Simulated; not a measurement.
# Geometry relaxation, with input and output: BPH5Cl

- system: BPH5Cl
- method: RKS PBE0/6-31G*

The input holds or restrains some coordinates. It belongs to a series of runs on one base structure; here: pulled along the bonds that form and break, towards end A. Figures and captions count atoms from 1; the log counts them from 0 in places.

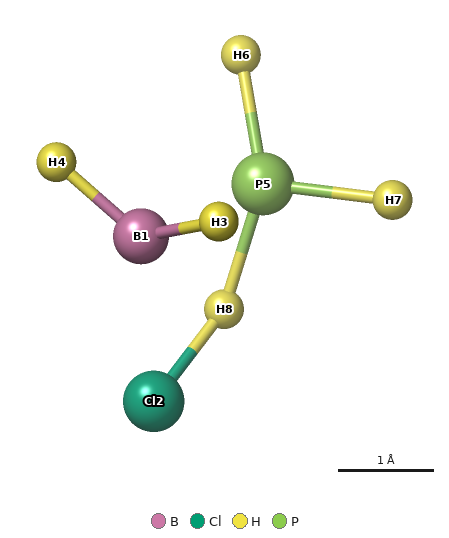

*The structure as given in the input (ball-and-stick view, seen at a tilt; atoms are numbered from 1 in the order of the input).*

## Summary

```json
{"quantity": "outcome", "value": "converged under the restraints of the input"}
{"quantity": "total energy", "value": "−22559.1493 eV"}
{"quantity": "mean-field energy", "value": "−22559.1493 eV"}
{"quantity": "largest force (length of the vector) at the end, held atoms and coordinates included", "value": "1.329 eV/Å"}
{"quantity": "hardware", "value": "1 thread of Arm Neoverse V2, 24 GiB of memory available, shared host"}
{"quantity": "wall time", "value": "22 s"}
{"quantity": "peak memory", "value": "0.13 GiB"}
```

## Input
```yaml
crystal:
  periodic: [false, false, false]
  atoms:
    - { symbol: B, position_ang: [0.0, 0.0, 0.0] }
    - { symbol: Cl, position_ang: [0.0, 0.0, 2.21] }
    - { symbol: H, position_ang: [1.0305, 0.0, -0.595] }
    - { symbol: H, position_ang: [-1.0305, 0.0, -0.595] }
    - { symbol: P, position_ang: [0.0924, -2.0952, 0.6969] }
    - { symbol: H, position_ang: [-0.6759, -2.9172, -0.1694] }
    - { symbol: H, position_ang: [1.442, -2.5368, 0.6936] }
    - { symbol: H, position_ang: [0.0567, -1.2871, 1.8353] }
basis:
  gaussian: { orbitals: "6-31G*" }
hamiltonian:
  xc: pbe0
relax:
  f_tol: 0.15
  max_steps: 25
  restrain:
    - { distance: [0, 4], at: 3.11, k: 30.0 }
    - { distance: [7, 1], at: 2.57, k: 30.0 }
    - { distance: [0, 1], at: 1.86, k: 30.0 }
    - { distance: [7, 4], at: 1.42, k: 30.0 }
```

Launched with:
```bash
dft run input.yaml --threads 1 --pin off --max-ram 2048MiB --backend cpu --events-out ev --progress --plain --runs-dir out
```

## The program's output
```
The last accepted step is kept in [file] (removed where the run ends without a failure and the disk answers)
Engine: dft, aarch64-unknown-linux-gnu
Functional definition: PBE0
  parameter a = 0.25
  parameter kappa = 0.804
  parameter beta = 0.06672455060314922
  exchange = (1 - a)*pbe_x(kappa = kappa, mu = beta*pi^2/3) + a*exact_x
  correlation = pbe_c(beta = beta)
695 factors; integrals over basis functions are off by at most 7.5e-4 eV
mean field evaluation 1: about -22555.1217 eV, gradient 1.3e1 eV
mean field evaluation 2: about -22555.3939 eV, gradient 9.2e0 eV
mean field evaluation 4: about -22555.6770 eV, gradient 5.2e-1 eV
mean field evaluation 8: about -22555.6950 eV, gradient 2.1e-2 eV
mean field evaluation 16: about -22555.6950 eV, gradient 1.8e-5 eV
mean field -22555.69502788 eV, -828.9065034753 hartree, gradient 1.8e-5 eV, S^2 0.000000; 0 other end points of the search recorded, 0 dependent functions left out
the calculation of the forces begins
reference -22555.69504939 eV, -828.9065042658 hartree; 21, 21 occupied and 42, 42 virtual orbitals, 695 factors
relax step   1: F+E_penalty+E_count = -22555.69502788 eV  Δ(F+E_penalty+E_count) = +0.000e0 eV  max|allowed force component| = 6.997e0 eV/Å  E_restraint = 36.62563427 eV  max|allowed force component, restraints' pulls added| = 4.234e1 eV/Å  Δτ_max = 0.0000 Å  (25 SCF iters, accepted)
  distance B 0 - P 4 = 2.2100 Å
  distance H 7 - Cl 1 = 1.3417 Å
  distance B 0 - Cl 1 = 2.2100 Å
  distance H 7 - P 4 = 1.3965 Å
these checks for a lower state are left out or cut short: starts, cluster_reference, orbital_swaps, neighbouring_geometries, increment
695 factors; integrals over basis functions are off by at most 6.5e-4 eV
mean field -22556.37096904 eV, -828.9313438548 hartree, gradient 6.1e-5 eV, S^2 0.000000; 0 other end points of the search recorded, 0 dependent functions left out
[... from here on the field's lines of each further geometry are left out, up to the last ...]
relax step   2: F+E_penalty+E_count = -22556.37096904 eV  Δ(F+E_penalty+E_count) = -6.759e-1 eV  max|allowed force component| = 3.344e0 eV/Å  E_restraint = 19.68846634 eV  max|allowed force component, restraints' pulls added| = 2.909e1 eV/Å  Δτ_max = 0.1949 Å  (30 SCF iters, accepted)
relax step   3: F+E_penalty+E_count = -22556.58584783 eV  Δ(F+E_penalty+E_count) = -2.149e-1 eV  max|allowed force component| = 2.852e0 eV/Å  E_restraint = 8.22270251 eV  max|allowed force component, restraints' pulls added| = 1.803e1 eV/Å  Δτ_max = 0.1949 Å  (29 SCF iters, accepted)
relax step   4: F+E_penalty+E_count = -22556.90962595 eV  Δ(F+E_penalty+E_count) = -3.238e-1 eV  max|allowed force component| = 2.648e0 eV/Å  E_restraint = 1.96938900 eV  max|allowed force component, restraints' pulls added| = 8.412e0 eV/Å  Δτ_max = 0.1917 Å  (27 SCF iters, accepted)
relax step   5: F+E_penalty+E_count = -22557.65188601 eV  Δ(F+E_penalty+E_count) = -7.423e-1 eV  max|allowed force component| = 1.571e0 eV/Å  E_restraint = 0.04450667 eV  max|allowed force component, restraints' pulls added| = 2.287e0 eV/Å  Δτ_max = 0.1949 Å  (28 SCF iters, accepted)
relax step   6: F+E_penalty+E_count = -22558.47615823 eV  Δ(F+E_penalty+E_count) = -8.243e-1 eV  max|allowed force component| = 1.644e0 eV/Å  E_restraint = 0.07110668 eV  max|allowed force component, restraints' pulls added| = 1.710e0 eV/Å  Δτ_max = 0.1947 Å  (27 SCF iters, accepted)
relax step   7: F+E_penalty+E_count = -22558.88447676 eV  Δ(F+E_penalty+E_count) = -4.083e-1 eV  max|allowed force component| = 2.021e0 eV/Å  E_restraint = 0.11231385 eV  max|allowed force component, restraints' pulls added| = 2.366e0 eV/Å  Δτ_max = 0.1950 Å  (27 SCF iters, accepted)
relax step   8: F+E_penalty+E_count = -22559.13405737 eV  Δ(F+E_penalty+E_count) = -2.496e-1 eV  max|allowed force component| = 1.082e0 eV/Å  E_restraint = 0.04810523 eV  max|allowed force component, restraints' pulls added| = 7.394e-1 eV/Å  Δτ_max = 0.1993 Å  (27 SCF iters, accepted)
the calculation of the forces begins
reference -22559.14931806 eV, -829.0334462981 hartree; 21, 21 occupied and 42, 42 virtual orbitals, 697 factors
relax step   9: F+E_penalty+E_count = -22559.14929622 eV  Δ(F+E_penalty+E_count) = -1.524e-2 eV  max|allowed force component| = 1.099e0 eV/Å  E_restraint = 0.02712517 eV  max|allowed force component, restraints' pulls added| = 1.245e-1 eV/Å  Δτ_max = 0.1250 Å  (26 SCF iters, accepted)
```

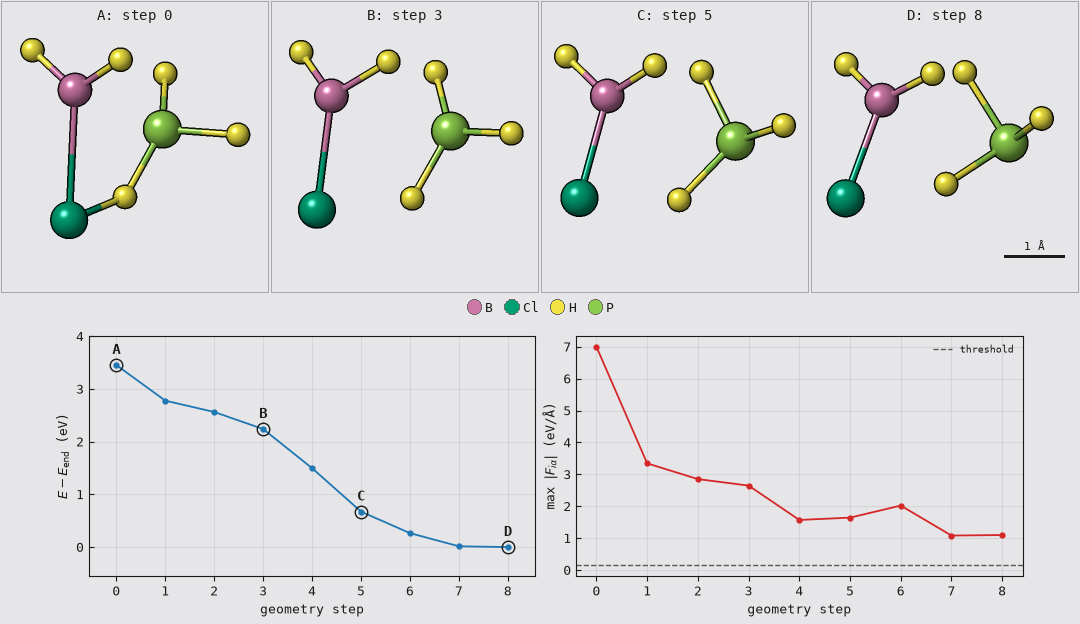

*Frames of the restrained relaxation (ball-and-stick view, seen at a tilt) above the curves, on which the letters mark them (the first geometry is step 0 here and step 1 in the log).*

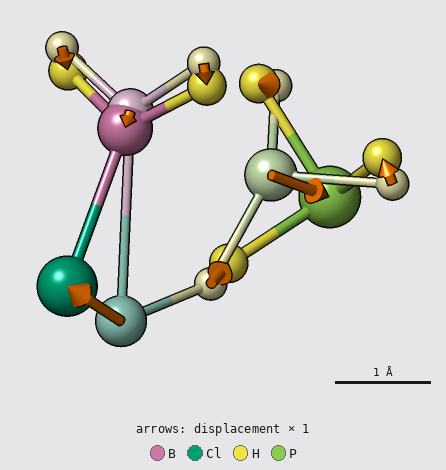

*Start (faint) and end (solid) with the displacements as orange arrows, at true length (ball-and-stick view, seen at a tilt). The two geometries are laid on each other by the best rigid fit.*

The atom that moves furthest after the best rigid fit is Cl2 (0.92 Å). Largest moves by element: Cl 0.92 Å, P 0.87 Å, H 0.51 Å, B 0.19 Å. Among the contacts that change: Cl2–H8 1.342 → 2.577 Å, B1–Cl2 2.210 → 1.819 Å, P5–H8 1.397 → 1.420 Å. Bonds break: Cl2–H8 (1.34 → 2.58 Å). Among the angles that change: H6–P5–H8 144.9° → 93.8°, H6–P5–H7 109.4° → 93.2°, H7–P5–H8 101.9° → 92.8°. The energy falls by 3.454 eV in 8 geometry steps. Largest force component: 7 eV/Å at the start, 1.1 eV/Å at the end. (Atoms are counted from 1 in the order of the input.)

```
  distance B 0 - P 4 = 3.1181 Å
  distance H 7 - Cl 1 = 2.5772 Å
  distance B 0 - Cl 1 = 1.8189 Å
  distance H 7 - P 4 = 1.4197 Å
697 factors; integrals over basis functions are off by at most 7.1e-4 eV
mean field -22559.14929622 eV, -829.0334454954 hartree, gradient 7.4e-6 eV, S^2 0.000000; 1 other end points of the search recorded, 0 dependent functions left out
the calculation of the forces begins
reference -22559.14931806 eV, -829.0334462981 hartree; 21, 21 occupied and 42, 42 virtual orbitals, 697 factors
Total energy: -22559.14931806 eV, -829.0334462981 hartree
Atom 0 at     0.005514     0.082303     0.159958 Å, force    -0.001888     0.763885     1.087185 eV/Å
Atom 1 at    -0.016984     0.849163     1.809130 Å, force     0.010181    -0.292580    -1.098837 eV/Å
Atom 2 at     1.063766    -0.016308    -0.373222 Å, force     0.024389    -0.054564     0.014800 eV/Å
Atom 3 at    -1.044977    -0.127262    -0.354344 Å, force    -0.048828    -0.034374     0.014843 eV/Å
Atom 4 at     0.184562    -2.927390     0.955127 Å, force     0.036981    -0.138453     0.016857 eV/Å
Atom 5 at    -0.565139    -2.561700    -0.191274 Å, force    -0.077099    -0.035046    -0.049227 eV/Å
Atom 6 at     1.393357    -2.413723     0.425117 Å, force     0.124476    -0.055195    -0.024884 eV/Å
Atom 7 at    -0.104899    -1.721384     1.645907 Å, force    -0.068212    -0.153673     0.039262 eV/Å
Dipole moment:     0.029505    -0.099986    -0.262817 e Å
```

## Trajectory as extended XYZ (Å, eV, eV/Å), 9 frames, from step=1 to step=9
```
8
Properties=species:S:1:pos:R:3:forces:R:3 step=1 energy=-22555.69503
B     0.0000    0.0000    0.0000    0.3801  -3.9045   0.4963
Cl    0.0000    0.0000    2.2100    0.1285   6.9970   1.1458
H     1.0305    0.0000   -0.5950    0.3986   1.2686   0.5656
H    -1.0305    0.0000   -0.5950   -0.4519   0.9079   0.6512
P     0.0924   -2.0952    0.6969    0.3965  -2.1305  -4.9749
H    -0.6759   -2.9172   -0.1694    0.3385  -0.4299   0.2288
H     1.4420   -2.5368    0.6936   -0.2265  -0.2273  -0.5745
H     0.0567   -1.2871    1.8353   -0.9638  -2.4813   2.4617
8
Properties=species:S:1:pos:R:3:forces:R:3 step=2 energy=-22556.37097
B    -0.0025    0.1191    0.0272    0.3277  -3.3444   0.9538
Cl   -0.0041    0.1917    2.1752    0.1065   2.7857  -1.2228
H     1.0312    0.0140   -0.5868    0.0953   1.0830   0.7431
H    -1.0327    0.0104   -0.5865   -0.1997   0.8262   0.7651
P     0.0997   -2.2556    0.7107    1.1502   0.9914  -2.0338
H    -0.6808   -2.9353   -0.1789   -0.5527  -1.0824  -0.1746
H     1.4521   -2.5467    0.6865    0.3568  -0.7222  -0.5937
H     0.0523   -1.4339    1.8289   -1.2842  -0.5372   1.5630
8
Properties=species:S:1:pos:R:3:forces:R:3 step=3 energy=-22556.58585
B    -0.0053    0.2270    0.0633    0.3021  -2.8516   0.9278
Cl   -0.0078    0.3765    2.1134    0.0237   1.5127  -2.2098
H     1.0284    0.0235   -0.5764   -0.2926   1.0994   0.9570
H    -1.0314    0.0182   -0.5764    0.1552   0.8900   0.9472
P     0.1187   -2.3738    0.7186    1.2604   1.3267  -0.4142
H    -0.6903   -2.9479   -0.1821   -1.0447  -1.0171  -0.5768
H     1.4615   -2.5569    0.6801    1.0003  -0.8318  -0.7303
H     0.0415   -1.6029    1.8358   -1.4043  -0.1283   1.0991
8
Properties=species:S:1:pos:R:3:forces:R:3 step=4 energy=-22556.90963
B    -0.0080    0.3173    0.0957    0.2658  -2.6481   0.5141
Cl   -0.0092    0.5466    2.0249   -0.0141   0.8658  -2.3190
H     1.0207    0.0425   -0.5586   -0.4886   1.1613   1.0647
H    -1.0262    0.0343   -0.5592    0.3420   0.9966   1.0458
P     0.1453   -2.4887    0.7308    0.7385   0.7287   0.6596
H    -0.7096   -2.9606   -0.1942   -0.8648  -0.4957  -0.6499
H     1.4858   -2.5714    0.6656    1.2919  -0.6288  -0.8945
H     0.0165   -1.7563    1.8714   -1.2706   0.0202   0.5793
8
Properties=species:S:1:pos:R:3:forces:R:3 step=5 energy=-22557.65189
B    -0.0083    0.3324    0.0897    0.1630  -1.5711   0.5398
Cl   -0.0028    0.6899    1.8930   -0.0326   0.4896  -1.4747
H     1.0191    0.1092   -0.5202   -0.1463   0.7078   0.5426
H    -1.0305    0.0920   -0.5196    0.0768   0.6166   0.5697
P     0.1738   -2.6399    0.7991    0.7204  -0.7395   0.8243
H    -0.7487   -2.9584   -0.2336    0.4817   0.6700   0.4172
H     1.5766   -2.5908    0.6085   -0.6679   0.0373  -0.6142
H    -0.0640   -1.8707    1.9595   -0.5951  -0.2106  -0.8046
8
Properties=species:S:1:pos:R:3:forces:R:3 step=6 energy=-22558.47616
B    -0.0017    0.1886    0.1043    0.0303   0.5439   0.4776
Cl   -0.0009    0.7556    1.8284   -0.0063  -0.0553  -1.0228
H     1.0391    0.1586   -0.4940   -0.0715  -0.1182   0.3155
H    -1.0477    0.1313   -0.4863    0.0933  -0.1739   0.3536
P     0.2165   -2.8026    0.8971   -0.3755  -1.6439   1.0523
H    -0.6955   -2.8519   -0.2041    0.5749   0.8814   0.3021
H     1.5464   -2.5557    0.5220   -0.2784   0.6253  -0.4375
H    -0.1410   -1.8603    1.9089    0.0331  -0.0592  -1.0407
8
Properties=species:S:1:pos:R:3:forces:R:3 step=7 energy=-22558.88448
B     0.0094    0.0463    0.1285   -0.0787   2.0210   0.3427
Cl   -0.0059    0.7937    1.7843    0.0351  -0.4948  -0.8206
H     1.0620    0.1279   -0.4552   -0.2011  -0.6466   0.2772
H    -1.0528    0.0923   -0.4457    0.2620  -0.6831   0.2773
P     0.2386   -2.9657    0.9910   -0.5398   0.4558  -0.5596
H    -0.6348   -2.6690   -0.1742    0.8114  -0.0466   0.9467
H     1.4725   -2.4383    0.4407   -0.6953   0.0693   0.2565
H    -0.1738   -1.8235    1.8071    0.4064  -0.6750  -0.7204
8
Properties=species:S:1:pos:R:3:forces:R:3 step=8 energy=-22559.13406
B     0.0216    0.0897    0.1381   -0.1999   0.7485   0.8714
Cl   -0.0171    0.8112    1.8043    0.0368  -0.2596  -1.0819
H     1.0791    0.0228   -0.4064    0.0005  -0.0791   0.0802
H    -1.0320   -0.1006   -0.3999    0.1534  -0.0430   0.1500
P     0.2081   -2.9228    0.9484   -0.0871  -0.0524  -0.0606
H    -0.6219   -2.5730   -0.1703    0.2630   0.0112   0.2682
H     1.4208   -2.3797    0.4151   -0.3086   0.0301   0.0943
H    -0.1433   -1.7839    1.7471    0.1420  -0.3558  -0.3217
8
Properties=species:S:1:pos:R:3:forces:R:3 step=9 energy=-22559.14930
B     0.0055    0.0823    0.1600   -0.0019   0.7639   1.0872
Cl   -0.0170    0.8492    1.8091    0.0102  -0.2926  -1.0988
H     1.0638   -0.0163   -0.3732    0.0244  -0.0546   0.0148
H    -1.0450   -0.1273   -0.3543   -0.0488  -0.0344   0.0148
P     0.1846   -2.9274    0.9551    0.0370  -0.1385   0.0169
H    -0.5651   -2.5617   -0.1913   -0.0771  -0.0350  -0.0492
H     1.3934   -2.4137    0.4251    0.1245  -0.0552  -0.0249
H    -0.1049   -1.7214    1.6459   -0.0682  -0.1537   0.0393
```
